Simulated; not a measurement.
H4SSi···H2O

```csv
atom,x (Å),y (Å),z (Å)
Si,-1.1326,-0.0461,-0.1813
O,1.5344,-0.3704,1.4294
H,-0.8448,-1.4596,0.1773
H,-2.4251,0.0061,-0.9295
H,-1.2265,0.8398,1.0073
H,1.7428,-0.1917,0.4984
S,0.4236,0.8204,-1.4249
H,1.6071,0.5069,1.8289
H,0.3211,-0.1054,-2.4055
```

The calculation used RKS r2SCAN/def2-SVP.

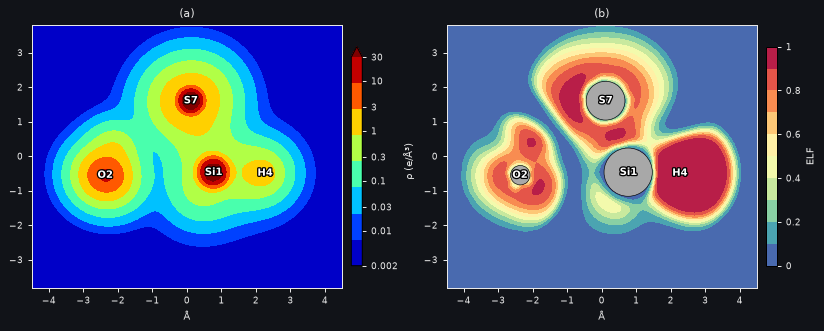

Figure 1. (a) total electron density; (b) ELF on the plane of atoms H4, Si1 and S7. Grey discs cover the atomic cores in the ELF map.

Q: Read the bonding off the picture.

A: The section cuts through Si, O, H and S sites. Si–S (2.17 Å): ρ is about 0.76 e/Å³ halfway, with its minimum of 0.59 e/Å³ about 0.8 Å from Si; the ELF peaks at about 0.90 between the atoms, as expected for a covalent bond. Si–H (1.49 Å): the density is about 0.76 e/Å³ at the midpoint; the ELF climbs to about 1 towards the hydrogen, as it does in any bond to H. The ELF also peaks beside S7, away from the bonds: lone-pair regions.

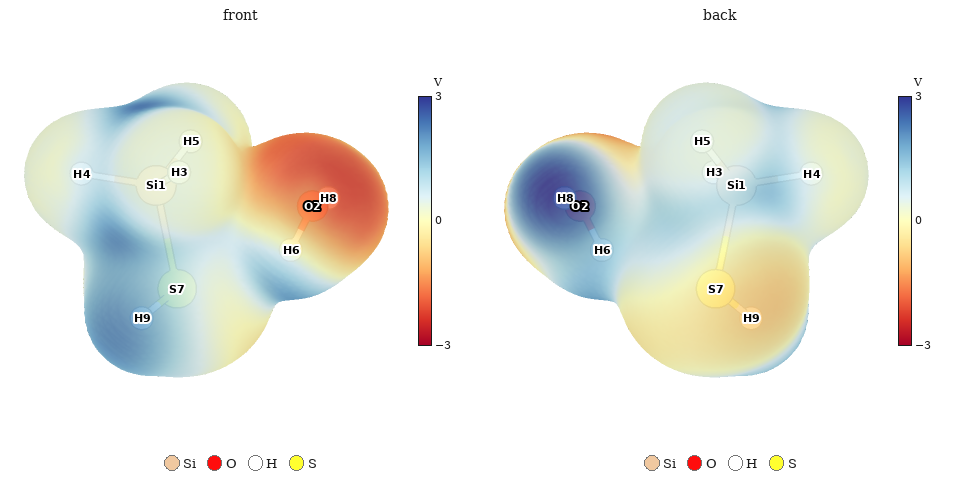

Figure 2. The electrostatic potential painted on the density surface at 0.004 e/bohr³, seen from the front and from behind; the colour scale runs from red (negative) to blue (positive).

Q: Which sites attract a positive test charge, and which a negative one?

A: A positive charge is drawn to the negative regions and a negative charge to the positive ones. The most negative region (about −2.0 V) lies over O2, the most positive (about +2.8 V) over H8. O2 is a likely acceptor of a hydrogen bond.

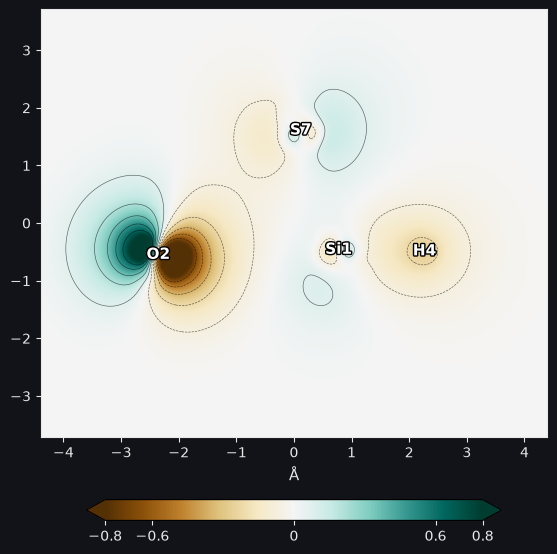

Figure 3. The HOMO−1 on the plane of atoms H4, Si1 and S7 (values in Å⁻³ᐟ²; the overall sign is arbitrary).

Q: Describe this orbital and give its energy.

A: Its weight (Hirshfeld) is mainly on O2 (about 75 %); largely a lone pair of O2. Its energy is −7.02 eV.

The r2SCAN/def2-SVP relaxation behind this (9 atoms in its input) needed 41 s (wall time) on 2 threads of Arm Neoverse V2, with a peak memory of 0.16 GiB. The command was `dft run input.yaml --threads 2 --pin off --max-ram 3072MiB --backend cpu --events-out ev --progress --plain --runs-dir out`. The host was shared, so the time is rough. The program was a development build.
